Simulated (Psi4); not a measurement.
Single-point calculation, with input and output: SiPH₄ (charge −1)

- system: SiPH₄, charge −1, multiplicity 3, SMILES [SiH2-]P
- method: DSD-PBEP86/def2-SVPD, UKS (Psi4 1.11)

The run did not end well. The geometry is that of the parent species in another charge or spin state. The geometry comes from this level: GFN2-xTB.

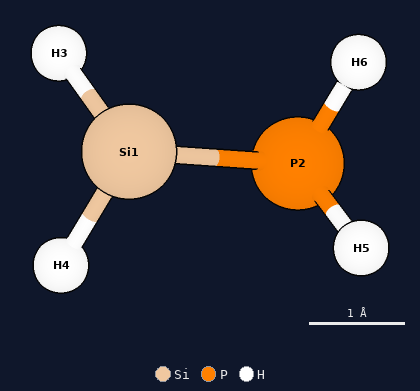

**Figure 1.** The structure (ball-and-stick view, seen at a tilt; atoms are numbered from 1 in the order of the input).

**Input (h4psi.inp)**
```
memory 1600 mb

molecule {
  -1 3
  Si
  P 1 2.22526
  H 1 1.50319 2 96.40894
  H 1 1.50317 3 96.65156 2 -97.34055
  H 2 1.375351 1 94.04167 4 -85.81217
  H 2 1.375473 5 91.34573 1 94.19419
  units angstrom
  symmetry c1
  no_reorient
  no_com
}

set {
  reference uks
  puream true
  e_convergence 1e-09
  d_convergence 1e-08
  scf_type pk
  dft_radial_points 99
  dft_spherical_points 590
  num_frozen_docc 10
  maxiter 100
  mom_start 5
}

energy_value = energy("dsd-pbep86/def2-SVPD")
```

Run as:
```bash
psi4 -i h4psi.inp -o h4psi.out -n 1
```

**Output**
```
Psi4 1.11 release

   => Loading Basis Set <=

    Name: DEF2-SVPD
    Role: ORBITAL
    Keyword: BASIS

         ---------------------------------------------------------
                                   SCF
                              UKS Reference
                        1 Threads,   1525 MiB Core
         ---------------------------------------------------------

  ==> Geometry <==

    Molecular point group: c1
    Full point group: C1

    Geometry (in Angstrom), charge = -1, multiplicity = 3:

       Center              X                  Y                   Z               Mass
    ------------   -----------------  -----------------  -----------------  -----------------
         SI          -0.000563716169    -0.000763443942    -1.163284236435    27.976926534650
         P           -0.000563716169    -0.000763443942     1.061975763565    30.973761998420
         H           -0.000563716169     1.493032391640    -1.331076303282     1.007825032230
         H            1.480251688335    -0.195082686385    -1.333418943951     1.007825032230
         H           -0.079252216183    -1.370435531125     1.158913200919     1.007825032230
         H           -1.367462317906     0.117141936432     1.160019159965     1.007825032230

  Running in c1 symmetry.

  Rotational constants: A =      2.11359  B =      0.20341  C =      0.20096 [cm^-1]
  Rotational constants: A =  63363.82235  B =   6097.94042  C =   6024.60464 [MHz]
  Nuclear repulsion =   83.574547660481159

  Charge       = -1
  Multiplicity = 3
  Electrons    = 34
  Nalpha       = 18
  Nbeta        = 16

  ==> Algorithm <==

  SCF Algorithm Type is PK.
  DIIS enabled.
  MOM enabled.
  Fractional occupation disabled.
  Guess Type is SAD.
  Energy threshold   = 1.00e-09
  Density threshold  = 1.00e-08
  Integral threshold = 1.00e-12

  ==> Primary Basis <==

  Basis Set: DEF2-SVPD
    Blend: DEF2-SVPD
    Number of shells: 36
    Number of basis functions: 80
    Number of Cartesian functions: 84
    Spherical Harmonics?: true
    Max angular momentum: 2

  ==> DFT Potential <==

   => LibXC <=

    Version 7.1.2

   => Composite Functional: DSD-PBEP86 <=

    DSD-PBEP86 SCS Double Hybrid XC Functional (not dispersion corrected)

    Deriv               =              1
    GGA                 =           TRUE
    Meta                =          FALSE

    Exchange Hybrid     =           TRUE
    MP2 Hybrid          =           TRUE

   => Exchange Functionals <=

    0.2800     XC_GGA_X_PBE

   => Exact (HF) Exchange <=

    0.7200               HF

   => Correlation Functionals <=

    0.4400     XC_GGA_C_P86

   => MP2 Correlation <=

    MP2 SCS Hybrid      =           TRUE
    MP2 OS Alpha        =       0.510000
    MP2 SS Alpha        =       0.360000

   => LibXC Density Thresholds  <==

    XC_GGA_C_P86:  1.00E-15
    XC_GGA_X_PBE:  1.00E-15

   => Molecular Quadrature <=

    Radial Scheme          =       TREUTLER
    Pruning Scheme         =           NONE
    Nuclear Scheme         =       TREUTLER

    Blocking Scheme        =         OCTREE
    BS radius alpha        =              1
    Pruning alpha          =              1
    Radial Points          =             99
    Spherical Points       =            590
    Total Points           =         336449
    Total Blocks           =           2465
    Max Points             =            256
    Max Functions          =             80
    Weights Tolerance      =       1.00E-15

  ==> Integral Setup <==

  Using in-core PK algorithm.
   Calculation information:
      Number of atoms:                   6
      Number of AO shells:              36
      Number of primitives:             64
      Number of atomic orbitals:        84
      Number of basis functions:        80

      Integral cutoff                 1.00e-12
      Number of threads:                 1

  Performing in-core PK
  Using 10500840 doubles for integral storage.
  We computed 218553 shell quartets total.
  Whereas there are 222111 unique shell quartets.

  ==> DiskJK: Disk-Based J/K Matrices <==

    J tasked:                  Yes
    K tasked:                  Yes
    wK tasked:                  No
    Memory [MiB]:              433
    Schwarz Cutoff:          1E-12

  Cached 100.0% of DFT collocation blocks in 0.695 [GiB].

  Minimum eigenvalue in the overlap matrix is 3.9129787780E-04.
  Reciprocal condition number of the overlap matrix is 5.6609721688E-05.
    Using symmetric orthogonalization.

  ==> Pre-Iterations <==

  SCF Guess: Superposition of Atomic Densities via on-the-fly atomic UHF (no occupation information).

   -------------------------
    Irrep   Nso     Nmo
   -------------------------
     A         80      80
   -------------------------
    Total      80      80
   -------------------------

  ==> Iterations <==

                        Total Energy        Delta E     RMS |[F,P]|

   @UKS iter SAD:  -631.85676575748641   -6.31857e+02   0.00000e+00
   @UKS iter   1:  -632.09984730742212   -2.43082e-01   3.39661e-03 DIIS/ADIIS
   @UKS iter   2:  -632.16568397161382   -6.58367e-02   1.90312e-03 DIIS/ADIIS
   @UKS iter   3:  -632.18422693593686   -1.85430e-02   3.35569e-04 DIIS/ADIIS
   @UKS iter   4:  -632.18649738624219   -2.27045e-03   1.35716e-04 DIIS/ADIIS
   @UKS iter   5:  -632.18699564536212   -4.98259e-04   6.00202e-05 DIIS/MOM
   @UKS iter   6:  -632.18713866435701   -1.43019e-04   3.16414e-05 DIIS/MOM
   @UKS iter   7:  -632.18717858899083   -3.99246e-05   1.73360e-05 DIIS/MOM
   @UKS iter   8:  -632.18720591408294   -2.73251e-05   1.39877e-05 DIIS/MOM
   @UKS iter   9:  -632.18723248355036   -2.65695e-05   1.29641e-05 DIIS/MOM
[... 81 lines of further cycles ...]
   @UKS iter  91:  -632.18812373157095    1.78537e-05   7.02055e-06 DIIS/MOM
   @UKS iter  92:  -632.18823024027427   -1.06509e-04   1.02101e-05 DIIS/MOM
   @UKS iter  93:  -632.18821098938145    1.92509e-05   8.17676e-06 DIIS/MOM
   @UKS iter  94:  -632.18804617016826    1.64819e-04   1.00070e-05 DIIS/MOM
   @UKS iter  95:  -632.18810529924713   -5.91291e-05   7.32923e-06 DIIS/MOM
   @UKS iter  96:  -632.18815981903765   -5.45198e-05   7.11405e-06 DIIS/MOM
   @UKS iter  97:  -632.18822803445562   -6.82154e-05   1.06145e-05 DIIS/MOM
   @UKS iter  98:  -632.17632637078123    1.19017e-02   7.74996e-04 DIIS/ADIIS/MOM
   @UKS iter  99:  -632.18823203361092   -1.19057e-02   1.18210e-05 DIIS/MOM
   @UKS iter 100:  -632.18812225344664    1.09780e-04   9.23871e-06 DIIS/MOM

PsiException: Could not converge SCF iterations in 100 iterations.

  Failed to converge.

psi4.driver.p4util.exceptions.SCFConvergenceError: Could not converge SCF iterations in 100 iterations.

Printing out the relevant lines from the Psithon --> Python processed input file:
    core.set_global_option("DFT_RADIAL_POINTS", 99)
    core.set_global_option("DFT_SPHERICAL_POINTS", 590)
    core.set_global_option("NUM_FROZEN_DOCC", 10)
    core.set_global_option("MAXITER", 100)
    core.set_global_option("MOM_START", 5)
--> energy_value = energy("dsd-pbep86/def2-SVPD")

!-------------------------------------------------------!
!                                                       !
!  Could not converge SCF iterations in 100 iterations. !
!                                                       !
!-------------------------------------------------------!

    Psi4 run time: 0:01:03.66
```

**What the run reported**

```tsv
quantity	value
outcome	not converged
hardware	1 thread of Intel Xeon (Granite Rapids), 64 GiB of memory available, shared host
wall time	65 s
peak memory	1 GiB
```

The run did not converge: “Could not converge SCF iterations in 100 iterations.” Its last values are not results. The record of the run, not the program, notes: occupations held by overlap or a lasting level shift; may not be the lowest state.
